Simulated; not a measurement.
CH₅OPS: several calculations on one system

### Relaxation

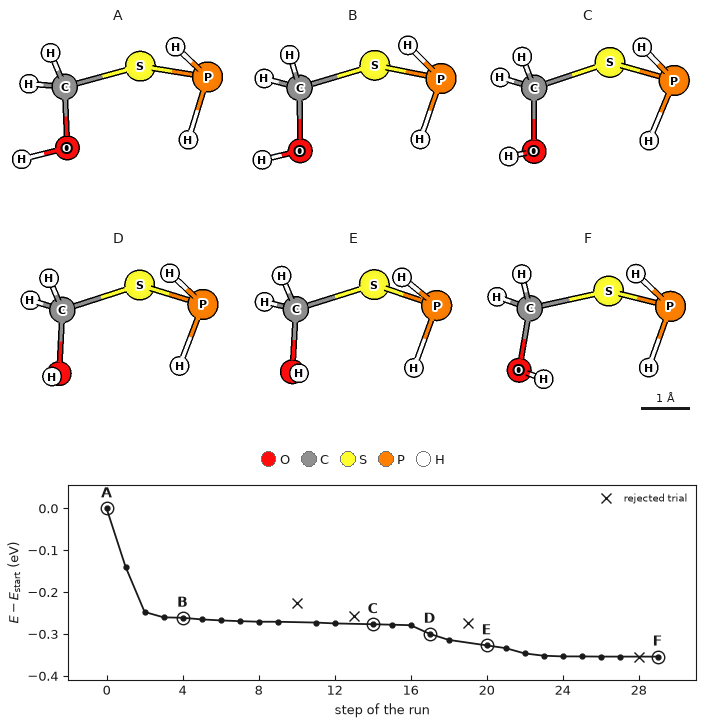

Frames of a relaxation of CH5OPS, marked on the history of the run. Style: ball-and-stick. Shown at a tilt.

The run was meant to prepare an end point of a later path (torsion) calculation, from a guessed geometry; whether the relaxed structure still is that end point isn't judged here.

All numbers below come from an electronic-structure code, RKS PBE0/def2-SVP. Set-up: no spin polarisation; force threshold 0.015 eV/Å; at most 40 steps.

### Describe the path.

Over 25 accepted moves (29 points after the start) the energy falls by 0.354 eV. The largest force component goes from 2.3 to 0.0058 eV/Å. The line search rejected the trial steps at points 10, 13, 19, 28 of the run, counted from 0. The largest move after the best rigid fit is that of an H atom, 1.15 Å. By element the largest moves are H 1.15 Å, O 0.43 Å, P 0.22 Å, C 0.13 Å, S 0.12 Å. Some distances before and after: P–S 2.038 → 2.114 Å, H–O 1.031 → 0.964 Å, C–S 1.784 → 1.845 Å, H–P 1.468 → 1.434 Å. Bond angles that change, for instance: O–C–S 108.9° → 115.9°, C–S–P 109.4° → 103.5°, S–C–H 108.4° → 103.6°. Among other motions, groups turn about C–O by about 115°. From step 0 to 4: an H atom moves most (0.15 Å), energy −0.261 eV. From step 4 to 14: an H atom moves most (0.34 Å), energy −0.015 eV. From step 14 to 17: an H atom moves most (0.31 Å), energy −0.023 eV. From step 17 to 20: an H atom moves most (0.26 Å), energy −0.028 eV. From step 20 to 29: an H atom moves most (0.30 Å), energy −0.027 eV.

```
step  E − E(0), eV  largest force component, eV/Å      note
   0        0.0000                         2.2715          
   1       -0.1396                         1.0051          
   2       -0.2471                         0.6165          
   3       -0.2600                         0.1790          
   4       -0.2610                         0.5453          
   5       -0.2649                         0.1967          
   6       -0.2673                         0.0724          
   7       -0.2690                         0.1966          
   8       -0.2704                         0.2585          
   9       -0.2705                         0.2942          
  10       -0.2266                         1.6372  rejected
  11       -0.2724                         0.0492          
  12       -0.2745                         0.1056          
  13       -0.2576                         1.0919  rejected
  14       -0.2764                         0.1065          
  15       -0.2775                         0.3464          
  16       -0.2787                         0.3994          
  17       -0.2993                         0.2342          
  18       -0.3138                         0.2610          
  19       -0.2729                         1.8161  rejected
  20       -0.3269                         0.2242          
  21       -0.3335                         0.3217          
  22       -0.3461                         0.2435          
  23       -0.3516                         0.1942          
  24       -0.3532                         0.0355          
  25       -0.3533                         0.0686          
  26       -0.3536                         0.0474          
  27       -0.3537                         0.0300          
  28       -0.3537                         0.0282  rejected
  29       -0.3537                         0.0058
```

### Relaxation

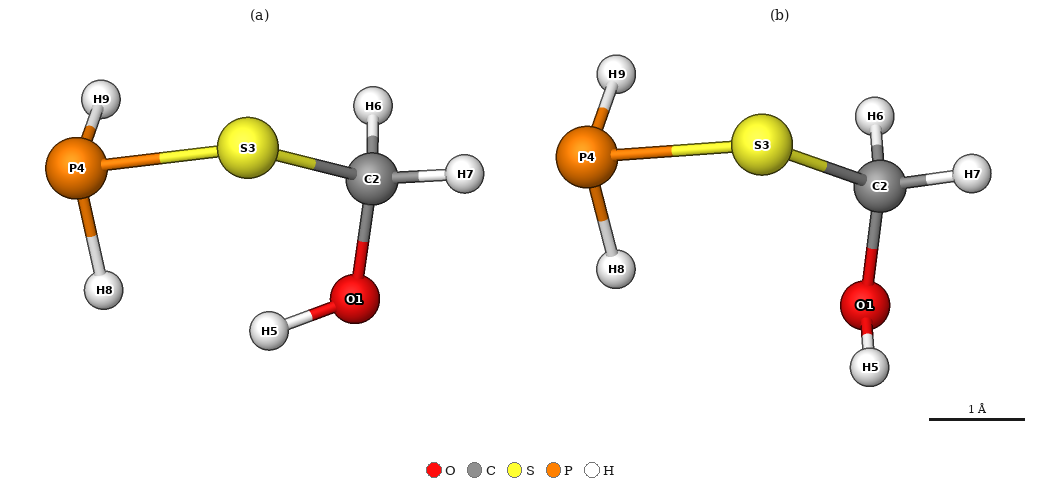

The structure of CH5OPS before (left) and after (right) a relaxation, at one scale.

The picture is a ball-and-stick view, seen face on.

The run was meant to prepare an end point of a later path (torsion) calculation, from a guessed geometry; whether the relaxed structure still is that end point isn't judged here.

Theory: RKS PBE0/def2-SVP. Settings: no spin polarisation; force threshold 0.015 eV/Å; at most 40 steps.

> What changed between the two?

After 11 accepted moves (13 points after the start) the energy has fallen by 12.0 kcal/mol. The largest force component goes from 2.4 to 0.0073 eV/Å. The line search rejected the trial steps at points 6, 9 of the run, counted from 0. The atom that moves furthest after the best rigid fit is H5 (0.97 Å). By element the largest moves are H 0.97 Å, P 0.16 Å, C 0.15 Å, O 0.14 Å, S 0.10 Å. Near-neighbour distances that change, for instance: S3–P4 2.038 → 2.125 Å, O1–H5 1.031 → 0.965 Å, C2–S3 1.784 → 1.837 Å, P4–H9 1.468 → 1.432 Å. Bond angles that change, for instance: C2–S3–P4 109.4° → 103.1°, O1–C2–S3 108.9° → 114.8°, S3–C2–H7 108.4° → 103.4°. Among other motions, groups turn about O1–C2 by about 65°. Cost: 24 s on 1 thread of AMD EPYC 9R45 96-Core Processor (Zen 5), on a shared host, peak memory 0.2 GiB.

### Path

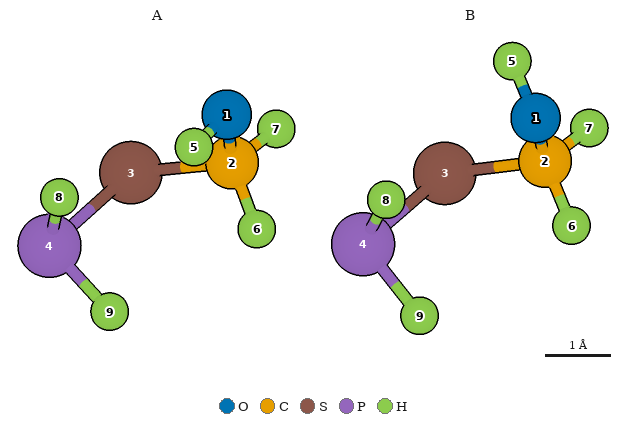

The two relaxed end points of a path for CH₅OPS. Style: ball-and-stick. Shown from a free direction.

Theory: RKS PBE0/def2-SVP.

Input
```yaml
crystal:
  periodic: [false, false, false]
  atoms:
    - { symbol: O, position_ang: [-0.354424, 0.487461, -1.498174] }
    - { symbol: C, position_ang: [0.632174, 0.744821, -0.572855] }
    - { symbol: S, position_ang: [1.370009, -0.732868, 0.249033] }
    - { symbol: P, position_ang: [-0.233517, -1.518078, 1.380814] }
    - { symbol: H, position_ang: [-1.145346, 0.192781, -1.031893] }
    - { symbol: H, position_ang: [0.309385, 1.432996, 0.230849] }
    - { symbol: H, position_ang: [1.483858, 1.199287, -1.101489] }
    - { symbol: H, position_ang: [-1.247099, -1.55066, 0.366835] }
    - { symbol: H, position_ang: [-0.726541, -0.30204, 1.95968] }
basis:
  gaussian: { orbitals: def2-SVP }
hamiltonian:
  xc: pbe0
neb:
  order_check: false
  images: 9
  f_tol: 0.05
  max_iterations: 60
  initial_path: idpp
  final_atoms:
    - { symbol: O, position_ang: [-0.67232458, 0.5860398, -1.1987235] }
    - { symbol: C, position_ang: [0.50374344, 0.76286124, -0.49596964] }
    - { symbol: S, position_ang: [1.25598293, -0.78309437, 0.15138887] }
    - { symbol: P, position_ang: [-0.2629399, -1.56751008, 1.41313709] }
    - { symbol: H, position_ang: [-0.49271035, -0.00411741, -1.94095563] }
    - { symbol: H, position_ang: [0.28834328, 1.43452988, 0.34839525] }
    - { symbol: H, position_ang: [1.31696428, 1.20991308, -1.09986712] }
    - { symbol: H, position_ang: [-1.37197806, -1.26674803, 0.56435023] }
    - { symbol: H, position_ang: [-0.47658203, -0.41817411, 2.24104446] }
```

Launched with:
```bash
dft run input.yaml --threads 1 --pin off --max-ram 2048MiB --backend cpu --events-out ev --progress --plain --runs-dir out
```

What barrier does the band find between them, and by what path?

Answer. The energy climbs by 0.074 eV to image 5 and then falls by 0.160 eV, so the end point sits at −0.086 eV. The motion is a rotation about the O1–C2 bond by about 130°. No bond forms or breaks between the ends. Bond angles that change up to the highest image, for instance: O1–C2–H7 108.0° → 110.0°. The band is converged.

Energies of the converged images:

| image | path (Å) | E (eV) |
| --- | --- | --- |
| 0 | 0.00 | 0.000 |
| 1 | 0.20 | 0.002 |
| 2 | 0.40 | 0.007 |
| 3 | 0.61 | 0.024 |
| 4 | 0.81 | 0.055 |
| 5 | 1.01 | 0.074 |
| 6 | 1.19 | 0.052 |
| 7 | 1.37 | -0.002 |
| 8 | 1.56 | -0.055 |
| 9 | 1.74 | -0.081 |
| 10 | 1.92 | -0.086 |

The geometry at the top of the path:

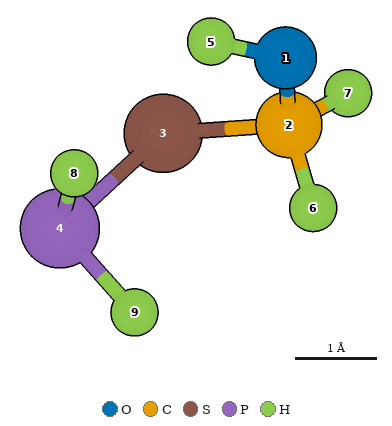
